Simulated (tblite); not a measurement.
**Geometry relaxation, with input and output: CHCuN (charge +1)**

System: CHCuN, charge +1.
Method: GFN2-xTB geometry optimisation, gas phase (tblite 0.8.0).

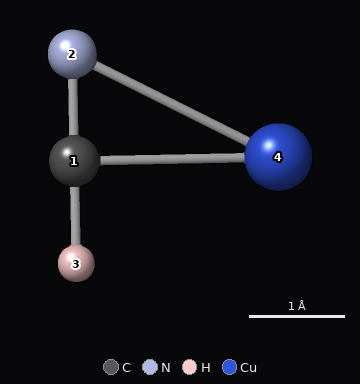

The input geometry (ball-and-stick view, seen on its broad side; atoms are numbered from 1 in the order of the input). Sticks mark near contacts.

### Results in brief

| quantity | value |
| --- | --- |
| outcome | converged |
| total energy | −243.9095 eV |
| hardware | 1 CPU thread, shared host |
| peak memory | 0.38 GiB |

### Input file
```
{"job": {"kind": "relax", "xc": "GFN2-xTB", "basis": "xTB"}, "charge": 1, "multiplicity": 1}
C     -0.001000    -0.008400    -0.013300
N      1.125500     0.031700    -0.045300
H     -1.078900    -0.033500     0.008400
Cu    -0.018700    -0.897600    -1.979400
```

The first line tells a small driver script what to run in tblite; the rest is the geometry in Å.

Launched with:
```bash
OMP_NUM_THREADS=1 python <driver script> task.json out
```

### Output
```
step      E/eV     max force
  0    -242.62071    2.935
  1    -242.45763    6.934
  2    -242.66266    0.804
  3    -242.67474    0.555
  4    -242.69991    1.316
  5    -242.72681    1.585
  6    -242.74234    1.095
  7    -242.77052    0.742
  8    -242.81363    1.487
  9    -242.88059    2.847
 10    -242.92974    4.328
 11    -242.98315    2.967
 12    -243.06327    1.423
 13    -243.03620    6.123
 14    -243.20803    1.397
 15    -243.29455    3.644
 16    -243.39199    3.453
 17    -243.53790    3.669
 18    -243.62040    3.103
 19    -243.68756    2.531
 20    -243.75371    1.192
 21    -243.80178    0.583
 22    -243.84144    0.554
 23    -243.85863    1.342
 24    -243.86871    1.018
 25    -243.88212    0.920
 26    -243.89834    0.749
 27    -243.90739    0.249
 28    -243.90903    0.083
 29    -243.90924    0.155
 30    -243.90937    0.046
 31    -243.90944    0.034
 32    -243.90948    0.027
 33    -243.90950    0.024
 34    -243.90952    0.009
```

### Trajectory as extended XYZ (Å, eV, eV/Å), 35 frames, from step=0 to step=34
```
4
Properties=species:S:1:pos:R:3:forces:R:3 step=0 energy=-242.62071
C    -0.0010   -0.0084   -0.0133   -2.8820  -0.2980  -0.4690
N     1.1255    0.0317   -0.0453    2.6830   0.0700  -0.0790
H    -1.0789   -0.0335    0.0084   -0.0800   0.2010   0.5070
Cu   -0.0187   -0.8976   -1.9794    0.2790   0.0280   0.0420
4
Properties=species:S:1:pos:R:3:forces:R:3 step=1 energy=-242.45763
C    -0.0422   -0.0126   -0.0200    6.8920   0.0060  -0.7600
N     1.1638    0.0327   -0.0464   -5.8950  -0.2800   0.0390
H    -1.0800   -0.0306    0.0156   -1.3530   0.2140   0.6170
Cu   -0.0147   -0.8972   -1.9788    0.3560   0.0590   0.1040
4
Properties=species:S:1:pos:R:3:forces:R:3 step=2 energy=-242.66266
C    -0.0136   -0.0129   -0.0239    0.6000  -0.1610  -0.5110
N     1.1396    0.0315   -0.0463   -0.7250  -0.0720  -0.0410
H    -1.0862   -0.0294    0.0189   -0.1750   0.1980   0.4960
Cu   -0.0128   -0.8969   -1.9783    0.3010   0.0350   0.0560
4
Properties=species:S:1:pos:R:3:forces:R:3 step=3 energy=-242.67474
C    -0.0119   -0.0157   -0.0319   -0.3260  -0.1660  -0.4180
N     1.1349    0.0306   -0.0470    0.0830  -0.0470  -0.0760
H    -1.0880   -0.0263    0.0268   -0.0500   0.1850   0.4520
Cu   -0.0081   -0.8963   -1.9774    0.2920   0.0290   0.0410
4
Properties=species:S:1:pos:R:3:forces:R:3 step=4 energy=-242.69991
C    -0.0147   -0.0255   -0.0583   -1.3000  -0.1150  -0.1720
N     1.1268    0.0276   -0.0506    0.8400  -0.0400  -0.1500
H    -1.0941   -0.0153    0.0540    0.1780   0.1430   0.3180
Cu    0.0089   -0.8945   -1.9747    0.2820   0.0120   0.0030
4
Properties=species:S:1:pos:R:3:forces:R:3 step=5 energy=-242.72681
C    -0.0267   -0.0415   -0.1009   -1.5640   0.0370   0.2520
N     1.1154    0.0215   -0.0589    0.8420  -0.0840  -0.2700
H    -1.1020    0.0039    0.1008    0.4410   0.0650   0.0830
Cu    0.0402   -0.8916   -1.9706    0.2810  -0.0180  -0.0660
4
Properties=species:S:1:pos:R:3:forces:R:3 step=6 energy=-242.74234
C    -0.0394   -0.0484   -0.1188   -0.9960   0.1280   0.4370
N     1.1073    0.0166   -0.0670    0.3580  -0.1380  -0.3620
H    -1.1014    0.0145    0.1257    0.3430   0.0390   0.0180
Cu    0.0604   -0.8903   -1.9695    0.2950  -0.0290  -0.0930
4
Properties=species:S:1:pos:R:3:forces:R:3 step=7 energy=-242.77052
C    -0.0676   -0.0559   -0.1375    0.2530   0.2190   0.5710
N     1.0884    0.0042   -0.0896   -0.4740  -0.2320  -0.5210
H    -1.0951    0.0330    0.1675   -0.1100   0.0400   0.0430
Cu    0.1012   -0.8890   -1.9700    0.3310  -0.0270  -0.0930
4
Properties=species:S:1:pos:R:3:forces:R:3 step=8 energy=-242.81363
C    -0.1128   -0.0653   -0.1603    1.2810   0.2890   0.6970
N     1.0539   -0.0206   -0.1373   -1.1980  -0.3320  -0.7160
H    -1.0898    0.0652    0.2399   -0.4620   0.0400   0.0540
Cu    0.1755   -0.8870   -1.9719    0.3790   0.0030  -0.0350
4
Properties=species:S:1:pos:R:3:forces:R:3 step=9 energy=-242.88059
C    -0.2225   -0.0870   -0.2111    2.2710   0.5560   1.3970
N     0.9652   -0.0859   -0.2652   -2.7240  -0.3560  -0.7460
H    -1.0814    0.1465    0.4225    0.1450  -0.2260  -0.6680
Cu    0.3657   -0.8813   -1.9757    0.3070   0.0260   0.0170
4
Properties=species:S:1:pos:R:3:forces:R:3 step=10 energy=-242.92974
C    -0.2386   -0.0735   -0.1718    4.3280   0.0460  -0.0300
N     0.9490   -0.0978   -0.2940   -3.4250  -0.2210  -0.3550
H    -1.0677    0.1460    0.4164   -1.1740   0.1650   0.3990
Cu    0.3842   -0.8824   -1.9802    0.2710   0.0090  -0.0140
4
Properties=species:S:1:pos:R:3:forces:R:3 step=11 energy=-242.98315
C    -0.2384   -0.0745   -0.1704    2.9530   0.1460   0.2520
N     0.9345   -0.1021   -0.3047   -2.2050  -0.2240  -0.4150
H    -1.0669    0.1510    0.4265   -1.0050   0.1090   0.2630
Cu    0.3977   -0.8822   -1.9811    0.2570  -0.0310  -0.1000
4
Properties=species:S:1:pos:R:3:forces:R:3 step=12 energy=-243.06327
C    -0.2825   -0.0733   -0.1507    1.0910   0.3930   0.8240
N     0.8515   -0.1478   -0.4060   -0.7180   0.1680   0.4070
H    -1.0631    0.1958    0.5202   -0.4720  -0.0680  -0.1340
Cu    0.5209   -0.8824   -1.9930    0.0980  -0.4930  -1.0960
4
Properties=species:S:1:pos:R:3:forces:R:3 step=13 energy=-243.03620
C    -0.2055   -0.0471   -0.0712   -5.0860   0.6620   1.9360
N     0.8566   -0.1275   -0.3799    5.8080  -0.5570  -1.8580
H    -1.0855    0.1630    0.4405   -1.0170   0.1740   0.5570
Cu    0.4614   -0.8961   -2.0190    0.2950  -0.2800  -0.6350
4
Properties=species:S:1:pos:R:3:forces:R:3 step=14 energy=-243.20803
C    -0.2428   -0.0400   -0.0486    0.2600   0.1790   0.2280
N     0.8281   -0.1544   -0.4390    0.6410   0.0520   0.1130
H    -1.0893    0.1886    0.4961   -1.1470   0.2620   0.7530
Cu    0.5309   -0.9018   -2.0380    0.2450  -0.4930  -1.0950
4
Properties=species:S:1:pos:R:3:forces:R:3 step=15 energy=-243.29455
C    -0.2597   -0.0205    0.0124    2.9560  -0.2610  -1.2860
N     0.7765   -0.1863   -0.5157   -2.7540   0.7800   2.2550
H    -1.1146    0.2211    0.5649   -0.5130   0.1710   0.5530
Cu    0.6248   -0.9220   -2.0912    0.3110  -0.6890  -1.5230
4
Properties=species:S:1:pos:R:3:forces:R:3 step=16 energy=-243.39199
C    -0.2587   -0.0134    0.0278    2.0090  -0.0520  -0.7920
N     0.7626   -0.1895   -0.5222   -2.7960   0.6240   1.9270
H    -1.1386    0.2352    0.5989    0.4210  -0.0810  -0.0350
Cu    0.6617   -0.9400   -2.1340    0.3660  -0.4910  -1.0990
4
Properties=species:S:1:pos:R:3:forces:R:3 step=17 energy=-243.53790
C    -0.2713    0.0106    0.0817    1.5430  -0.1370  -1.0100
N     0.6931   -0.2050   -0.5530   -3.1090   0.5590   1.8670
H    -1.1704    0.2686    0.6778    1.2040  -0.2700  -0.4880
Cu    0.7754   -0.9819   -2.2362    0.3620  -0.1530  -0.3690
4
Properties=species:S:1:pos:R:3:forces:R:3 step=18 energy=-243.62040
C    -0.2941    0.0200    0.0826   -2.3470   0.8180   1.8580
N     0.6300   -0.2047   -0.5359    0.6020  -0.5370  -1.1820
H    -1.1738    0.2903    0.7364    1.4790  -0.3980  -0.8980
Cu    0.8648   -1.0133   -2.3128    0.2660   0.1170   0.2230
4
Properties=species:S:1:pos:R:3:forces:R:3 step=19 energy=-243.68756
C    -0.3304    0.0447    0.1417    0.8680  -0.2900  -1.0090
N     0.5261   -0.2350   -0.5958   -2.1850   0.3730   1.2220
H    -1.1720    0.3264    0.8172    1.2770  -0.3310  -0.7400
Cu    1.0032   -1.0438   -2.3927    0.0400   0.2470   0.5280
4
Properties=species:S:1:pos:R:3:forces:R:3 step=20 energy=-243.75371
C    -0.3291    0.0385    0.1260    0.5150  -0.1190  -0.5160
N     0.5400   -0.2288   -0.5812   -1.1550   0.0260   0.2950
H    -1.1466    0.3094    0.7777    0.5170  -0.0830  -0.1450
Cu    0.9626   -1.0269   -2.3521    0.1230   0.1760   0.3660
4
Properties=species:S:1:pos:R:3:forces:R:3 step=21 energy=-243.80178
C    -0.3621    0.0350    0.1116    0.4970  -0.0740  -0.2960
N     0.4899   -0.2424   -0.6006   -0.5100  -0.1520  -0.2290
H    -1.1125    0.3204    0.8026   -0.0710   0.0700   0.1980
Cu    1.0117   -1.0207   -2.3432    0.0840   0.1560   0.3280
4
Properties=species:S:1:pos:R:3:forces:R:3 step=22 energy=-243.84144
C    -0.4160    0.0274    0.0868    0.3040   0.1150   0.2570
N     0.4070   -0.2702   -0.6461   -0.2750  -0.2060  -0.4340
H    -1.0717    0.3487    0.8662   -0.0200  -0.0530  -0.1360
Cu    1.1076   -1.0136   -2.3364   -0.0090   0.1440   0.3120
4
Properties=species:S:1:pos:R:3:forces:R:3 step=23 energy=-243.85863
C    -0.4444    0.0255    0.0828    1.1850  -0.2380  -0.5840
N     0.3477   -0.2916   -0.6858   -0.8830   0.0990   0.2800
H    -1.0395    0.3616    0.8923   -0.2520   0.0250   0.0520
Cu    1.1630   -1.0031   -2.3188   -0.0500   0.1140   0.2510
4
Properties=species:S:1:pos:R:3:forces:R:3 step=24 energy=-243.86871
C    -0.4529    0.0198    0.0718    0.9610  -0.1220  -0.3130
N     0.3264   -0.3009   -0.7041   -0.6660   0.0430   0.1400
H    -1.0228    0.3642    0.8960   -0.2850   0.0170   0.0390
Cu    1.1762   -0.9907   -2.2933   -0.0100   0.0620   0.1340
4
Properties=species:S:1:pos:R:3:forces:R:3 step=25 energy=-243.88212
C    -0.4561    0.0168    0.0702    0.8480  -0.1190  -0.3350
N     0.2898   -0.3138   -0.7314   -0.5290   0.0500   0.1620
H    -1.0080    0.3673    0.9000   -0.3410   0.0530   0.1430
Cu    1.2011   -0.9780   -2.2684    0.0220   0.0160   0.0300
4
Properties=species:S:1:pos:R:3:forces:R:3 step=26 energy=-243.89834
C    -0.4569    0.0156    0.0746    0.6540  -0.1070  -0.3490
N     0.2273   -0.3334   -0.7729   -0.4510   0.1120   0.3230
H    -0.9959    0.3757    0.9153   -0.2020  -0.0080   0.0220
Cu    1.2524   -0.9654   -2.2467   -0.0020   0.0030   0.0040
4
Properties=species:S:1:pos:R:3:forces:R:3 step=27 energy=-243.90739
C    -0.4314    0.0176    0.0865    0.1590   0.0020  -0.1280
N     0.2111   -0.3369   -0.7849   -0.0380  -0.0270   0.0080
H    -1.0074    0.3700    0.9011   -0.1640   0.0490   0.1810
Cu    1.2546   -0.9583   -2.2323    0.0430  -0.0240  -0.0610
4
Properties=species:S:1:pos:R:3:forces:R:3 step=28 energy=-243.90903
C    -0.4298    0.0194    0.0900    0.0420   0.0260  -0.0670
N     0.1921   -0.3420   -0.7945   -0.0310   0.0030   0.0760
H    -1.0100    0.3737    0.9104    0.0010  -0.0310  -0.0100
Cu    1.2746   -0.9588   -2.2355   -0.0120   0.0020   0.0010
4
Properties=species:S:1:pos:R:3:forces:R:3 step=29 energy=-243.90924
C    -0.4275    0.0203    0.0899   -0.0730   0.0890   0.1040
N     0.2018   -0.3391   -0.7880    0.0730  -0.0630  -0.0930
H    -1.0136    0.3717    0.9073    0.0010  -0.0260  -0.0080
Cu    1.2662   -0.9606   -2.2387   -0.0010   0.0000  -0.0030
4
Properties=species:S:1:pos:R:3:forces:R:3 step=30 energy=-243.90937
C    -0.4261    0.0217    0.0912   -0.0050   0.0370  -0.0040
N     0.2049   -0.3385   -0.7861    0.0230  -0.0320  -0.0230
H    -1.0151    0.3706    0.9058   -0.0180  -0.0070   0.0290
Cu    1.2632   -0.9616   -2.2405    0.0000   0.0010  -0.0020
4
Properties=species:S:1:pos:R:3:forces:R:3 step=31 energy=-243.90944
C    -0.4254    0.0231    0.0914    0.0100   0.0190  -0.0270
N     0.2069   -0.3384   -0.7848   -0.0010  -0.0150   0.0070
H    -1.0165    0.3700    0.9059   -0.0080  -0.0060   0.0180
Cu    1.2619   -0.9623   -2.2421   -0.0010   0.0030   0.0020
4
Properties=species:S:1:pos:R:3:forces:R:3 step=32 energy=-243.90948
C    -0.4250    0.0246    0.0910    0.0110   0.0060  -0.0240
N     0.2087   -0.3388   -0.7837   -0.0150  -0.0020   0.0220
H    -1.0175    0.3693    0.9063    0.0050  -0.0070  -0.0010
Cu    1.2607   -0.9628   -2.2432   -0.0010   0.0030   0.0030
4
Properties=species:S:1:pos:R:3:forces:R:3 step=33 energy=-243.90950
C    -0.4251    0.0253    0.0905    0.0070   0.0030  -0.0130
N     0.2086   -0.3394   -0.7837   -0.0140   0.0010   0.0190
H    -1.0174    0.3690    0.9065    0.0080  -0.0060  -0.0070
Cu    1.2608   -0.9626   -2.2429    0.0000   0.0020   0.0010
4
Properties=species:S:1:pos:R:3:forces:R:3 step=34 energy=-243.90952
C    -0.4254    0.0260    0.0898    0.0000   0.0000   0.0000
N     0.2073   -0.3404   -0.7842   -0.0060   0.0000   0.0070
H    -1.0167    0.3687    0.9068    0.0050  -0.0010  -0.0070
Cu    1.2617   -0.9620   -2.2420    0.0010   0.0010  -0.0010
```

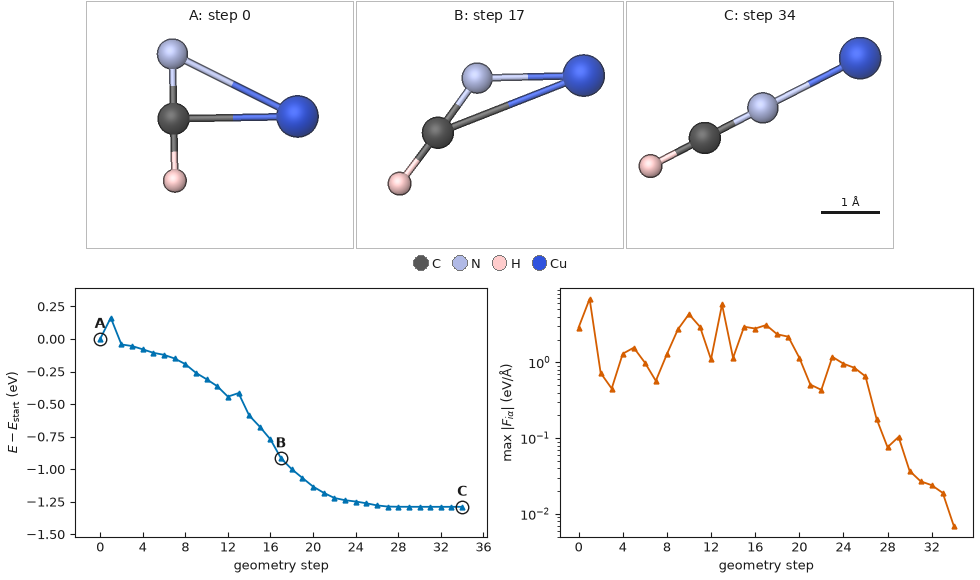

Frames of the relaxation (ball-and-stick view, seen on its broad side) above the curves, on which the letters mark them (steps are counted from 0).

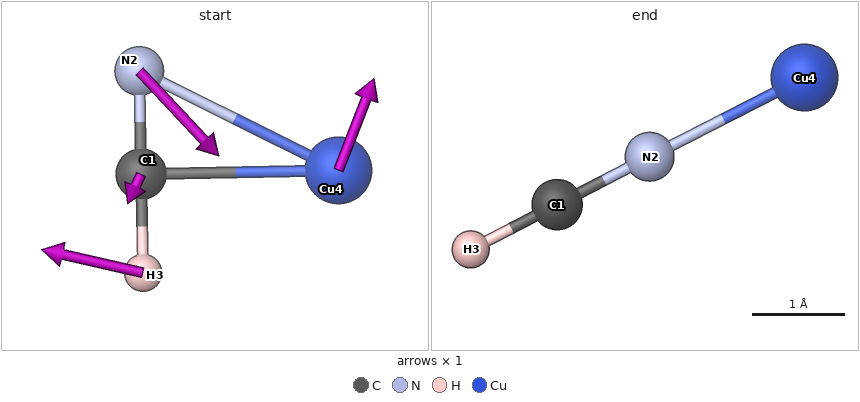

Before (left) and after (right) the relaxation, at one scale (ball-and-stick view, seen on its broad side). The pink arrows give the displacements, at true length. The largest move after the best rigid fit is that of N2, 1.28 Å. By element the largest moves are N 1.28 Å, H 1.15 Å, Cu 1.09 Å, C 0.37 Å. Among the contacts that change: C1–Cu4 2.158 → 3.043 Å, N2–Cu4 2.432 → 1.904 Å, C1–H3 1.078 → 1.065 Å, C1–N2 1.128 → 1.139 Å. Bonds break: C1–Cu4 (2.16 → 3.04 Å). Among the angles that change: C1–N2–Cu4 62.5° → 179.7°. After 34 geometry steps the energy has fallen by 1.289 eV. Largest force component: 2.9 eV/Å at the start, 0.007 eV/Å at the end. (Atoms are counted from 1 in the order of the input.)

Run time: the GFN2-xTB geometry optimisation behind this (4 atoms in its input) took 0.13 s on one thread of Arm Neoverse N1. The machine was shared with other jobs.
